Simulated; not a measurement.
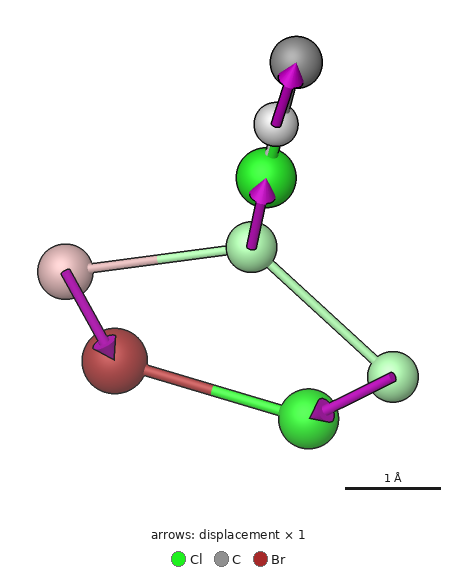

This is a relaxation of CBrCl$_{2}$ (charge +1). The starting structure is drawn faded, the final one solid; purple arrows show the displacements, at their true length. The two geometries are superimposed by the best rigid fit.

A ball-and-stick model, seen at a tilt.



Computed with an electronic-structure code, RKS PBE-D4/def2-SVP.

Input file:
```yaml
crystal:
  periodic: [false, false, false]
  atoms:
    - {symbol: Cl, position_ang: [-0.001124, -0.032351, 0.020912]}
    - {symbol: C, position_ang: [1.230865, -0.398532, 1.041538]}
    - {symbol: Cl, position_ang: [-1.592421, -1.299302, -0.134672]}
    - {symbol: Br, position_ang: [0.063747, 1.831322, -1.183628]}
basis:
  gaussian: {orbitals: def2-SVP}
total_charge: 1
hamiltonian: {xc: pbe, dispersion: d4}
relax: {f_tol: 0.03, max_steps: 250}
```

Command:
```bash
dft run in.yaml --threads 2 --pin off --events-out ev --progress --plain --max-ram 4352MiB
```

Describe the change and its energy.

Answer. Over 17 accepted moves (18 points after the start) the energy falls by 4.631 eV. Largest force component: 4.7 eV/Å at the start, 0.029 eV/Å at the end. The line search rejected the trial step at point 13 of the run, counted from 0. The atom that moves furthest after the best rigid fit is Cl3 (1.20 Å). Largest moves by element: Cl 1.20 Å, Br 1.15 Å, C 0.87 Å. Some distances before and after: Cl3–Br4 3.694 → 2.180 Å, Cl1–Br4 2.220 → 3.191 Å, Cl1–Cl3 2.040 → 2.990 Å, Cl1–C2 1.641 → 1.575 Å. New bonds form, among them: Cl3–Br4 (3.69 → 2.18 Å). Bonds break, among them: Cl1–Br4 (2.22 → 3.19 Å), Cl1–Cl3 (2.04 → 2.99 Å).

The run behind this (4 atoms in its input) took 31 s on 2 threads of Arm Neoverse V2. The host was shared, so the time is rough. The program was a development build.
